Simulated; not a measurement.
# Na2S (Fm-3m): how far a G0W0 gap depends on its settings

Aim: test how the G0W0 gap of Na2S built on the antifluorite prototype moves with the number of bands, the screening cutoff and the other choices.

Program: the unnamed code. G0W0, plane waves. Calculated at 0 K for a non-magnetic cell.

1 further run of the same task is left out (for a known fault of the program).

### Step 1. Starting point

The cell was relaxed beforehand with r2SCAN.

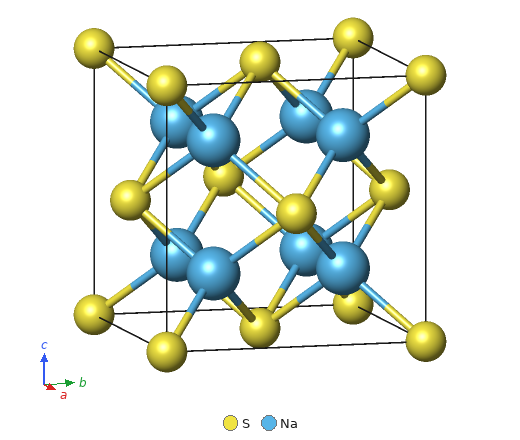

The cell seen slightly off an axis (sulfur yellow, sodium blue). The conventional cell is drawn.

Coordinates:

```cif
data_structure
_symmetry_space_group_name_H-M 'Fm-3m'
_symmetry_Int_Tables_number 225
_cell_length_a 6.5109
_cell_length_b 6.5109
_cell_length_c 6.5109
_cell_angle_alpha 90.000
_cell_angle_beta 90.000
_cell_angle_gamma 90.000
_cell_volume 276.00
loop_
_atom_site_label
_atom_site_type_symbol
_atom_site_symmetry_multiplicity
_atom_site_Wyckoff_symbol
_atom_site_fract_x
_atom_site_fract_y
_atom_site_fract_z
_atom_site_occupancy
S1 S 4 a 0.00000 0.00000 0.00000 1
Na1 Na 8 c 0.25000 0.75000 0.75000 1
```

### Step 2. From LDA, 15 empty bands, 60 eV

Input file input.yaml:

```yaml
crystal:
  lattice:
    - [0.0, 3.2554324508, 3.2554324508]
    - [3.2554324508, 0.0, 3.2554324508]
    - [3.2554324508, 3.2554324508, 0.0]
  atoms:
    - { symbol: S, position: [0.0, 0.0, 0.0] }
    - { symbol: Na, position: [0.25, 0.25, 0.25] }
    - { symbol: Na, position: [0.75, 0.75, 0.75] }
kpoints:
  mp_grid: { grid: [2, 2, 2] }
hamiltonian:
  xc: lda
scf:
  occupations: { method: fixed }
gw:
  n_empty_bands: 15
  ecut_chi: 60
  qp_bands: [v1, c1]
  qp_kpoints: band_edges
  screening: { model: contour_deformation }
```

Run with:

```
dft run input.yaml --threads 4 --pin off --max-ram 3686MiB --backend cpu --events-out ev --progress --plain --runs-dir out
```

The log of the run, shortened:

```text
Warning: RAYON_NUM_THREADS=4 ignored (pool sized by the plan → 4); use --threads N
[...]
Pseudopotentials: kind: paw
Pseudopotential: S, paw, valence charge 6, recommended cutoff 420 eV (normal), S.paw
Pseudopotential: Na, paw, valence charge 9, recommended cutoff 420 eV (normal), Na.paw
Functional definition: SPW92
[...]
Crystal: 3 atoms, lattice volume = 69.001 Å³
Basis set: ecut = 420 eV, 1363 PW (Γ)
Bands: 16, of which v1, the nominal top of the filled ones, is band 12 counted from 1 (11 counted from 0)
Symmetry: 48 space group operations
Space group: Fm-3m (ITA 225), of the structure as read, at distance tolerance 4.1e-5 Å
k-points: 3 of 8
[...]
SCF iter   1: F=—  HF=-3805.709181 eV  |F-HF|=—  |Δ(HF+E_count)|=         —  Δρ=6.92e-3  dr2=1.79e-2  ethr=1.77e-3  ⟨swp⟩=4.3  Hψ=203  notcnv=0  defer=4
[...]
SCF iter   6: F=-3805.696571 eV  HF=-3805.696571 eV  |F-HF|=1.13e-9  |Δ(HF+E_count)|=   1.87e-7  Δρ=3.60e-6  dr2=4.42e-9  ethr=4.17e-10  ⟨swp⟩=4.7  Hψ=160  notcnv=0
[...]
NSCF: frozen V_eff on 3 k-points
G₀W₀ screening: q 1/3
G₀W₀ screening: q 2/3
G₀W₀ screening: q 3/3
G₀W₀ self-energy: k 1/3
G₀W₀ self-energy: k 2/3
G₀W₀ self-energy: k 3/3
NSCF: frozen V_eff on 1 k-points
NSCF: frozen V_eff on 1 k-points
SCF converged after 6 iterations
Free energy (F): -3805.696571 eV
[...]
E sigma→0 (E₀):  -3805.696571 eV
Fermi energy:    2.070672 eV
[...]
--- Band table (eV) ---
  k-point 0: bands = ["-47.8681", "-47.8545", "-20.4041", "-20.4041", "-20.4041", "-20.3461", "-20.3461", "-20.3461", "-8.0237", "2.0707", "2.0707", "2.0707", "4.2124", "9.4787", "9.4787", "9.4787"]
[...]
--- G₀W₀: contour deformation, 6 samples at zero and on the imaginary axis and 1 off it, 8 q-points, 15 empty bands' worth ---
  eigenvalues of the whole cell's RPA ε∞ on this k-mesh (on a slab, of 1 + 4πα/V) = 7.1449, 7.1449, 7.1449; static W/v taken at q = 0 is 0.139961
  bands read: the sum over 27 bands ends inside a degenerate multiplet in 1 slot, whose members it reads at an even weight; the widest, k=0: bands 27 to 29 (counted from 1) at 1/3 each
  gw.qp_kpoints: band_edges: 3 of 3 stored k-points solved, in 1 pass; an edge of the gap read off the rows below is read off those points alone
    ik  band        ε_KS         Σx   Σc(E_QP)       V_xc       Z   E_QP_lin       E_QP  E_QP is
     0    12      2.0707   -17.6739     3.3246   -14.1091  0.7213     1.8285     1.8305  root
     0    13      4.2124    -4.5886    -3.4317    -8.9470  0.7594     5.1742     5.1391  root
     1    12      1.9263   -17.6389     3.3204   -14.0506  0.7207     1.6559     1.6584  root
     1    13      6.5042    -4.6058    -3.5927    -9.3855  0.7600     7.7582     7.6912  root
     2    12      1.5668   -17.2426     3.2886   -13.6097  0.7198     1.2184     1.2226  root
     2    13      5.5508    -2.9666    -3.3243    -6.9748  0.7617     6.2526     6.2347  root
```

Run time: 1.1 s. Hardware: 4 threads of Arm Neoverse N1, shared host; peak memory 0.27 GiB.

With 15 empty bands and 60 eV for the screening, the 2×2×2 mesh shows 2.14 eV for LDA and 3.31 eV for the quasiparticles (+1.17 eV). The renormalisation factors Z of the two edge bands lie between 0.72 and 0.76.

### Step 3. From PBE, 120 empty bands, 150 eV

input.yaml, as its differences from that of step 2:

```diff
@@ -12,3 +12,3 @@
 hamiltonian:
-  xc: lda
+  xc: pbe
 scf:
@@ -16,4 +16,4 @@
 gw:
-  n_empty_bands: 15
-  ecut_chi: 60
+  n_empty_bands: 120
+  ecut_chi: 150
   qp_bands: [v1, c1]
```

Run with:

```
dft run input.yaml --threads 4 --pin off --max-ram 3686MiB --backend cpu --events-out ev --progress --plain --runs-dir out
```

The log of the run, shortened:

```text
Warning: RAYON_NUM_THREADS=4 ignored (pool sized by the plan → 4); use --threads N
[...]
Pseudopotentials: kind: paw
Pseudopotential: S, paw, valence charge 6, recommended cutoff 420 eV (normal), S.paw
Pseudopotential: Na, paw, valence charge 9, recommended cutoff 420 eV (normal), Na.paw
Functional definition: PBE
[...]
Crystal: 3 atoms, lattice volume = 69.001 Å³
Basis set: ecut = 420 eV, 1363 PW (Γ)
Bands: 16, of which v1, the nominal top of the filled ones, is band 12 counted from 1 (11 counted from 0)
Symmetry: 48 space group operations
Space group: Fm-3m (ITA 225), of the structure as read, at distance tolerance 4.1e-5 Å
k-points: 3 of 8
[...]
SCF iter   1: F=—  HF=-3877.827945 eV  |F-HF|=—  |Δ(HF+E_count)|=         —  Δρ=3.94e-3  dr2=2.71e-2  ethr=1.77e-3  ⟨swp⟩=4.0  Hψ=199  notcnv=0  defer=4
[...]
--- G₀W₀: contour deformation, 6 samples at zero and on the imaginary axis and 1 off it, 8 q-points, 120 empty bands' worth ---
  eigenvalues of the whole cell's RPA ε∞ on this k-mesh (on a slab, of 1 + 4πα/V) = 5.7881, 5.7881, 5.7881; static W/v taken at q = 0 is 0.172767
  gw.qp_kpoints: band_edges: 3 of 3 stored k-points solved, in 1 pass; an edge of the gap read off the rows below is read off those points alone
    ik  band        ε_KS         Σx   Σc(E_QP)       V_xc       Z   E_QP_lin       E_QP  E_QP is
     0    12      2.3137   -17.7154     2.7089   -13.9834  0.7246     1.2530     1.2907  root
     0    13      4.7613    -4.4670    -3.6197    -8.3407  0.7683     5.0171     5.0154  root
     1    12      2.1760   -17.6827     2.7284   -13.9203  0.7243     1.1031     1.1420  root
     1    13      7.0370    -4.5234    -3.8508    -8.8349  0.7668     7.5041     7.4977  root
     2    12      1.8339   -17.3093     2.7555   -13.4805  0.7243     0.7176     0.7606  root
     2    13      6.0725    -2.9292    -3.4513    -6.4434  0.7715     6.1354     6.1353  root
```

Run time: 2.8 s. Hardware: 4 threads of Arm Neoverse N1, shared host; peak memory 0.35 GiB.

On its 2×2×2 mesh the gap goes from 2.45 eV (PBE) to 3.72 eV, a shift of +1.27 eV, with 120 empty bands and a screening cutoff of 150 eV. The renormalisation factors Z of the two edge bands lie between 0.72 and 0.77.

### Step 4. From HSE06, 2 empty bands, 80 eV

input.yaml, as its differences from that of step 3:

```diff
@@ -12,3 +12,3 @@
 hamiltonian:
-  xc: pbe
+  xc: hse06
 scf:
@@ -16,4 +16,4 @@
 gw:
-  n_empty_bands: 120
-  ecut_chi: 150
+  n_empty_bands: 2
+  ecut_chi: 80
   qp_bands: [v1, c1]
```

Run with:

```
dft run input.yaml --threads 4 --pin off --max-ram 3686MiB --backend cpu --events-out ev --progress --plain --runs-dir out
```

The log of the run, shortened:

```text
Warning: RAYON_NUM_THREADS=4 ignored (pool sized by the plan → 4); use --threads N
[...]
Pseudopotentials: kind: paw
Pseudopotential: S, paw, valence charge 6, recommended cutoff 420 eV (normal), S.paw
Pseudopotential: Na, paw, valence charge 9, recommended cutoff 420 eV (normal), Na.paw
Functional definition: HSE06
[...]
davidson cushion auto → on  (no smearing: the cushion is to keep the highest requested band from converging to the state above it; pin scf.eigensolver.cushion to override)
Crystal: 3 atoms, lattice volume = 69.001 Å³
Basis set: ecut = 420 eV, 1363 PW (Γ)
Bands: 16, of which v1, the nominal top of the filled ones, is band 12 counted from 1 (11 counted from 0)
Symmetry: 48 space group operations
Space group: Fm-3m (ITA 225), of the structure as read, at distance tolerance 4.1e-5 Å
k-points: 3 of 8
[...]
  eigenvalues of the whole cell's RPA ε∞ on this k-mesh (on a slab, of 1 + 4πα/V) = 3.4533, 3.4533, 3.4533; static W/v taken at q = 0 is 0.289577
  bands read: the sum over 14 bands ends inside a degenerate multiplet in 1 slot, whose members it reads at an even weight; the widest, k=0: bands 14 to 16 (counted from 1) at 1/3 each
  gw.qp_kpoints: band_edges: 3 of 3 stored k-points solved, in 1 pass; an edge of the gap read off the rows below is read off those points alone
    ik  band        ε_KS         Σx   Σc(E_QP)       V_xc       Z   E_QP_lin       E_QP  E_QP is
     0    12      1.5289   -17.6936     2.7209   -14.7385  0.7904     1.2934     1.2947  root
     0    13      5.0766    -4.2506    -2.2501    -7.8264  0.8194     6.4457     6.4024  root
     1    12      1.3847   -17.6594     2.7223   -14.6825  0.7896     1.1286     1.1301  root
     1    13      7.4527    -4.3490    -2.1876    -8.2672  0.8309     9.2645     9.1834  root
     2    12      1.0285   -17.3096     2.7137   -14.2837  0.7880     0.7139     0.7163  root
     2    13      6.2960    -2.7578    -2.2124    -6.0415  0.8207     7.3947     7.3673  root
```

Run time: 7.1 s. Hardware: 4 threads of Arm Neoverse N1, shared host; peak memory 0.38 GiB.

The run ends with 5.11 eV on its mesh, which is not to be quoted. So few empty bands can't build the screening or the self-energy.

### Step 5. From HSE06, 150 empty bands, 100 eV

input.yaml, as its differences from that of step 4:

```diff
@@ -16,4 +16,4 @@
 gw:
-  n_empty_bands: 2
-  ecut_chi: 80
+  n_empty_bands: 150
+  ecut_chi: 100
   qp_bands: [v1, c1]
```

Run with:

```
dft run input.yaml --threads 4 --pin off --max-ram 3686MiB --backend cpu --events-out ev --progress --plain --runs-dir out
```

The log of the run:

```text
Warning: RAYON_NUM_THREADS=4 ignored (pool sized by the plan → 4); use --threads N
exact exchange: scf.exx.singularity resolves to wigner_seitz, which cuts the screened interaction at the faces of the exchange supercell's Wigner-Seitz cell, so that each pair interacts once, at the shortest of its separations (the periodic images that this leaves out come, for a point-like exchange hole, to about 0.032 eV on a filled level). The cut falls within the interaction's reach, and what an exchange supercell this small leaves in the energy, the band gaps and, where it is computed, the pressure is not bounded here. The exchange supercell (the smallest cell that an SCF of this deck is solved on times the 2×2×2 mesh of the exchange sum) has its nearest image at L = 9.21 Å, 1.91 times the interaction's range 1/ω = 4.81 Å. A denser mesh of the exchange sum (kpoints.mp_grid; where a k-mesh is refused, the cell repeated along its short axes), shrinks what is left. The k-mesh (kpoints.mp_grid) can leave an error of its own, as it does under a semilocal functional: two runs of this structure under PBE, one on that k-mesh and one on a denser one or on the cell repeated (per cell), show about how large it is in the energy; in a metal the hybrid's can be larger than they show. Converge the k-mesh under the hybrid itself. See scf.exx.q_mesh
Engine: dft, aarch64-unknown-linux-gnu
Pseudopotentials: kind: paw
Pseudopotential: S, paw, valence charge 6, recommended cutoff 420 eV (normal), S.paw
Pseudopotential: Na, paw, valence charge 9, recommended cutoff 420 eV (normal), Na.paw
Functional definition: HSE06
  parameter a = 0.25
  parameter omega = 0.11/bohr
  exchange = pbe_x - a*pbe_x_sr(omega) + a*exact_x_sr(omega)
  correlation = pbe_c
davidson cushion auto → on  (no smearing: the cushion is to keep the highest requested band from converging to the state above it; pin scf.eigensolver.cushion to override)
Crystal: 3 atoms, lattice volume = 69.001 Å³
Basis set: ecut = 420 eV, 1363 PW (Γ)
Bands: 16, of which v1, the nominal top of the filled ones, is band 12 counted from 1 (11 counted from 0)
Symmetry: 48 space group operations
Space group: Fm-3m (ITA 225), of the structure as read, at distance tolerance 4.1e-5 Å
k-points: 3 of 8
Non-local potential: S, projectors of the file, l = 0: 2, l = 1: 2, l = 2: 2
Non-local potential: Na, projectors of the file, l = 0: 3, l = 1: 2, l = 2: 1
PAW form: soft (Blöchl's): semilocal exchange-correlation on the pseudo side does not see the compensation charge
PAW frozen core: S, regenerated for the run's functional, and the local potential with it (the file was generated under x = pbe(κ = 0.804, μ = 0.2195149727645171), c = pbe(β = 0.06672455060314922))
PAW frozen core: Na, regenerated for the run's functional, and the local potential with it (the file was generated under x = pbe(κ = 0.804, μ = 0.2195149727645171), c = pbe(β = 0.06672455060314922))
PAW one-centre angular grid: S, 110 points (default); XC on 64 Gauss nodes
PAW one-centre angular grid: Na, 110 points (default); XC on 96 Gauss nodes
Initial density: superposition of atomic densities (neutral atoms: chi_scale 0, normalization atom), corrected by the library's trained network
Initial wavefunctions: pseudopotential atomic-orbital guess
Functional: x = pbe(κ = 0.804, μ = 0.2195149727645171), c = pbe(β = 0.06672455060314922), warm-up for x = pbe(κ = 0.804, μ = 0.2195149727645171) + 0.25 (exact − pbe) at short range (hse, ω = 0.20786987370883472 Å⁻¹), c = pbe(β = 0.06672455060314922); HSE06 as pw.x's `hse` composes it (authors' and Libxc's form: `xc: wpbeh`)
SCF iter   1: F=—  HF=-3877.823140 eV  |F-HF|=—  |Δ(HF+E_count)|=         —  Δρ=3.54e-3  dr2=2.24e-2  ethr=1.77e-3  ⟨swp⟩=10.3  Hψ=220  notcnv=0
preconditioner: auto → none  [insulator: Δε(μ)=2.510 eV  Ē_g=9.593 eV  n_scr=14 (ndim 8)  ℏωp=12.6 eV  f_vac=0.119]
iter 2 solved again at ethr=6.31e-6 eV; its pass at ethr=9.34e-5 eV (dr2=1.51e-3 eV) is discarded
SCF iter   2: F=—  HF=-3877.818000 eV  |F-HF|=—  |Δ(HF+E_count)|=   5.14e-3  Δρ=1.55e-3  dr2=1.50e-3  ethr=6.31e-6  ⟨swp⟩=2.3  Hψ=242  notcnv=0  defer=1
SCF iter   3: F=-3877.818108 eV  HF=-3877.817970 eV  |F-HF|=1.37e-4  |Δ(HF+E_count)|=   3.02e-5  Δρ=6.09e-4  dr2=2.90e-4  ethr=6.25e-6  ⟨swp⟩=3.0  Hψ=125  notcnv=0
SCF 1 stopped early in 3 iterations: F = -3877.818108 eV  dr2 = 2.90e-4
Initial density: handed on by an earlier stage of this run
Initial wavefunctions: those handed on with the density
Functional: x = pbe(κ = 0.804, μ = 0.2195149727645171) + 0.25 (exact − pbe) at short range (hse, ω = 0.20786987370883472 Å⁻¹), c = pbe(β = 0.06672455060314922); HSE06 as pw.x's `hse` composes it (authors' and Libxc's form: `xc: wpbeh`)
Exchange kernel: α = 0.2500, screened, ω = 0.2079 Å⁻¹, Wigner–Seitz truncation, v(0) = 808.1167 eV·Å³, q-mesh 2×2×2, nearest image of the exchange supercell L = 9.21 Å, pair-density grid 18×18×18, without the augmentation charges, whose exchange is taken in its separable form by FFT convolution over the k-point mesh (sized by the pseudopotential files, 27×27×27 at the most), smooth part of the exact exchange by density-matrix convolution
Frozen-core exchange: fock
SCF iter   1: F=—  HF=-3878.855989 eV  |F-HF|=—  |Δ(HF+E_count)|=         —  Δρ=5.47e-3  dr2=1.24e-2  ethr=1.21e-5  ⟨swp⟩=5.0  Hψ=206  notcnv=0
preconditioner: auto → none  [insulator: Δε(μ)=3.512 eV  Ē_g=10.974 eV  n_scr=14 (ndim 8)  ℏωp=12.6 eV  f_vac=0.130]
SCF iter   2: F=—  HF=-3878.849841 eV  |F-HF|=—  |Δ(HF+E_count)|=   6.15e-3  Δρ=1.31e-3  dr2=1.29e-3  ethr=1.21e-5  ⟨swp⟩=3.0  Hψ=144  notcnv=0
SCF iter   3: F=—  HF=-3878.852450 eV  |F-HF|=—  |Δ(HF+E_count)|=   2.61e-3  Δρ=6.41e-4  dr2=2.44e-4  ethr=4.30e-6  ⟨swp⟩=3.0  Hψ=125  notcnv=0
SCF iter   4: F=—  HF=-3878.852393 eV  |F-HF|=—  |Δ(HF+E_count)|=   5.76e-5  Δρ=9.98e-5  dr2=7.24e-6  ethr=9.66e-7  ⟨swp⟩=3.0  Hψ=127  notcnv=0
SCF iter   5: F=-3878.852394 eV  HF=-3878.852394 eV  |F-HF|=3.36e-8  |Δ(HF+E_count)|=   1.23e-6  Δρ=1.04e-5  dr2=9.64e-7  ethr=2.64e-8  ⟨swp⟩=3.3  Hψ=131  notcnv=0
SCF 2 stopped early in 5 iterations: F = -3878.852394 eV  dr2 = 9.64e-7
hybrid outer 1: dexx = +2.843e-3 eV, tail = 1.20e-5 eV
Exchange kernel: α = 0.2500, screened, ω = 0.2079 Å⁻¹, Wigner–Seitz truncation, v(0) = 808.1167 eV·Å³, q-mesh 2×2×2, nearest image of the exchange supercell L = 9.21 Å, pair-density grid 18×18×18, without the augmentation charges, whose exchange is taken in its separable form by FFT convolution over the k-point mesh (sized by the pseudopotential files, 27×27×27 at the most), smooth part of the exact exchange by density-matrix convolution
Frozen-core exchange: fock
SCF iter   1: F=—  HF=-3878.852289 eV  |F-HF|=—  |Δ(HF+E_count)|=         —  Δρ=5.02e-5  dr2=7.93e-7  ethr=2.49e-7  ⟨swp⟩=2.0  Hψ=108  notcnv=0
preconditioner: auto → none  [insulator: Δε(μ)=3.547 eV  Ē_g=10.989 eV  n_scr=14 (ndim 8)  ℏωp=12.6 eV  f_vac=0.141]
iter 2 solved again at ethr=1.37e-10 eV; its pass at ethr=3.12e-9 eV (dr2=3.29e-8 eV) is discarded
SCF iter   2: F=-3878.852289 eV  HF=-3878.852289 eV  |F-HF|=3.29e-8  |Δ(HF+E_count)|=   2.78e-7  Δρ=9.36e-6  dr2=4.47e-8  ethr=1.37e-10  ⟨swp⟩=2.3  Hψ=262  notcnv=0  defer=1
SCF 3 converged in 2 iterations: F = -3878.852289 eV  dr2 = 4.47e-8
hybrid outer 2: dexx = +1.247e-7 eV, tail = 1.43e-7 eV, Δε = 2.75e-3 eV (about 4.29e-4 eV left of the loop's levels)
NSCF: frozen V_eff on 3 k-points
Exchange-term sweep: 0 of 3 (spin, k) points
Exchange-term sweep: 1 of 3 (spin, k) points
Exchange-term sweep: 2 of 3 (spin, k) points
Exchange-term sweep: 3 of 3 (spin, k) points
G₀W₀ screening: q 1/3
G₀W₀ screening: q 2/3
G₀W₀ screening: q 3/3
G₀W₀ self-energy: k 1/3
G₀W₀ self-energy: k 2/3
G₀W₀ self-energy: k 3/3
NSCF: frozen V_eff on 1 k-points
NSCF: frozen V_eff on 1 k-points
hybrid SCF converged: 2 outer / 7 inner (+3 warm-up), last move |dexx| = 1.25e-7 eV, tail = 1.43e-7 eV
Stability not checked: this state was not tested for a lower state beside it, because the functional holds exact exchange (a hybrid, or Hartree-Fock), whose exchange loop this test does not read (fock_operator; see scf.lower_state_search)
Free energy (F): -3878.852289 eV
Frozen-core exchange: fock
Harris-Foulkes:  -3878.852289 eV  (|F-HF|=3.29e-8)
Internal energy: -3878.852289 eV  (E = F + TS)
E sigma→0 (E₀):  -3878.852289 eV
Fermi energy:    1.528884 eV
--- Per-component energies (eV) ---
  E_band       = -502.298231
  E_kinetic    = 351.679761
  E_local      = -2815.994092  (includes V_loc(G=0)·N_el)
  E_nonlocal   = 258.795158
  E_hartree    = 1021.871432
  E_xc         = -142.416802
  E_vxc        = -152.291524  (∫ρ·V_xc dr)
  E_exx        = -97.466802  (= α·E_x^exact, valence–valence)
  E_paw        = -1064.531626  (= ΣΔE_a)
  E_vpaw       = 6.707185  (= ΣTr[D̂ρ^β])
  E_aug_tail   = -0.000041  (compensation charges beyond the density's cutoff)
  E_ewald      = -1390.628104
  E_core_change = -0.161173  (= ΣΔE_core)
  E_smearing   = -0.000000  (= −TS)
  E_closure    = -0.000000  (closes the sum)
  Σ components = -3878.852289   (vs F -3878.852289, Δ=4.55e-13)
--- Band table (eV) ---
  k-point 0: bands = ["-52.9268", "-52.9149", "-23.1220", "-23.1220", "-23.1220", "-23.0699", "-23.0699", "-23.0699", "-9.5949", "1.5289", "1.5289", "1.5289", "5.0766", "10.4292"]
  k-point 1: bands = ["-52.9207", "-52.9207", "-23.1057", "-23.1000", "-23.0982", "-23.0982", "-23.0959", "-23.0959", "-9.3181", "-0.2181", "1.3847", "1.3847", "7.4527", "9.1504"]
  k-point 2: bands = ["-52.9227", "-52.9187", "-23.1490", "-23.1341", "-23.1341", "-23.0627", "-23.0627", "-23.0564", "-9.2314", "-0.0365", "1.0285", "1.0285", "6.2960", "8.6565"]
  guard bands above this table: 2 of the run's 16 bands. The solve was not asked for them (output.publish_guard_bands: true or output.eigenvalues: true publishes all)
--- G₀W₀: contour deformation, 6 samples at zero and on the imaginary axis and 1 off it, 8 q-points, 150 empty bands' worth ---
  eigenvalues of the whole cell's RPA ε∞ on this k-mesh (on a slab, of 1 + 4πα/V) = 3.9239, 3.9239, 3.9239; static W/v taken at q = 0 is 0.254846
  bands read: the sum over 162 bands ends inside a degenerate multiplet in 1 slot, whose members it reads at an even weight; the widest, k=1: bands 162 to 163 (counted from 1) at 1/2 each
  gw.qp_kpoints: band_edges: 3 of 3 stored k-points solved, in 1 pass; an edge of the gap read off the rows below is read off those points alone
    ik  band        ε_KS         Σx   Σc(E_QP)       V_xc       Z   E_QP_lin       E_QP  E_QP is
     0    12      1.5289   -17.6936     2.2564   -14.7385  0.7684     0.8207     0.8302  root
     0    13      5.0766    -4.2506    -3.3633    -7.8264  0.8082     5.2899     5.2892  root
     1    12      1.3847   -17.6594     2.2678   -14.6825  0.7682     0.6658     0.6757  root
     1    13      7.4527    -4.3490    -3.5618    -8.2672  0.8064     7.8114     7.8091  root
     2    12      1.0285   -17.3096     2.2812   -14.2837  0.7683     0.2728     0.2839  root
     2    13      6.2960    -2.7578    -3.2166    -6.0415  0.8109     6.3631     6.3630  root
```

Wall time 21 s (4 threads of Arm Neoverse N1, shared host); peak memory 0.44 GiB.

On its 2×2×2 mesh the gap goes from 3.55 eV (HSE06) to 4.46 eV, a shift of +0.91 eV, with 150 empty bands and a screening cutoff of 100 eV. The renormalisation factors Z of the two edge bands lie between 0.77 and 0.81.

### Step 6. All runs side by side

```
start  potentials  frequencies  empty bands  cutoff (eV)   mesh  Kohn-Sham gap (eV)  G0W0 gap (eV)
  LDA         PAW         full           15           60  2×2×2                2.14           3.31
  PBE         PAW         full          120          150  2×2×2                2.45           3.72
HSE06         PAW         full          150          100  2×2×2                3.55           4.46
```

Gaps are those on each run's own mesh. Runs that failed or were set aside have no row.

**Reading.** Over the runs in the table the G0W0 gap on the mesh spans 3.31 to 4.46 eV, and the shift from the starting levels +0.91 to +1.28 eV; where more than one setting differs between two runs, no single one explains their difference. G0W0 values are finite-basis, finite-mesh values.
